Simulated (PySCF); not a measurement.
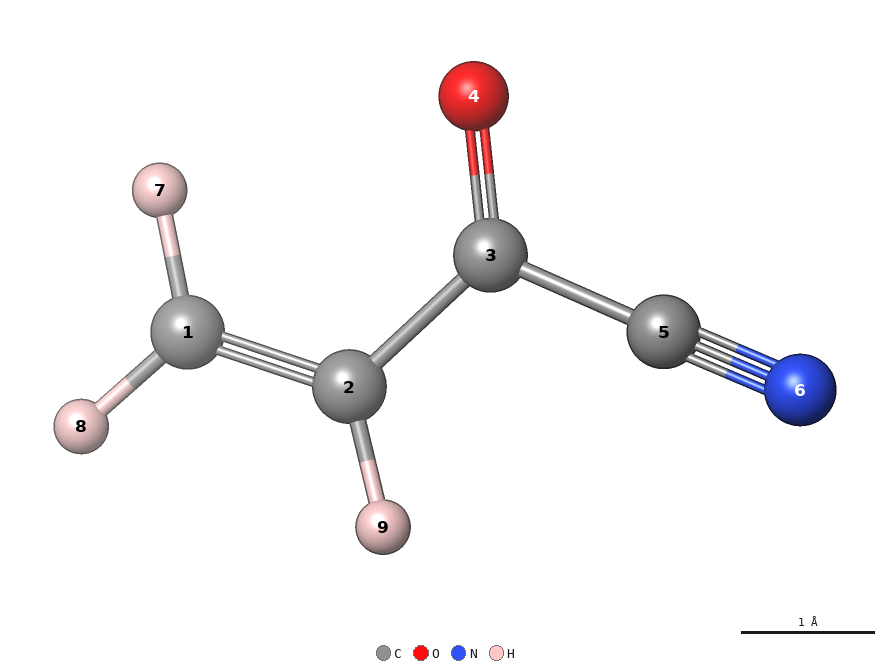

Orthographic view. Atoms fade into the background with distance from the viewer. Computed geometry: PBE0-D3(BJ)/def2-SVP optimisation. No frequency run is at hand to confirm it as a minimum.

Write the connection table.

C1: C2, H7, H8
C2: C1, C3, H9
C3: C2, O4, C5
O4: C3
C5: C3, N6
N6: C5
H7: C1
H8: C1
H9: C2

Cost: the PBE0-D3(BJ)/def2-SVP geometry optimisation behind this (9 atoms in its input) needed 27 s on one thread of Arm Neoverse V1, with a peak memory of 0.39 GiB. The host was shared with other jobs, which can slow a run.
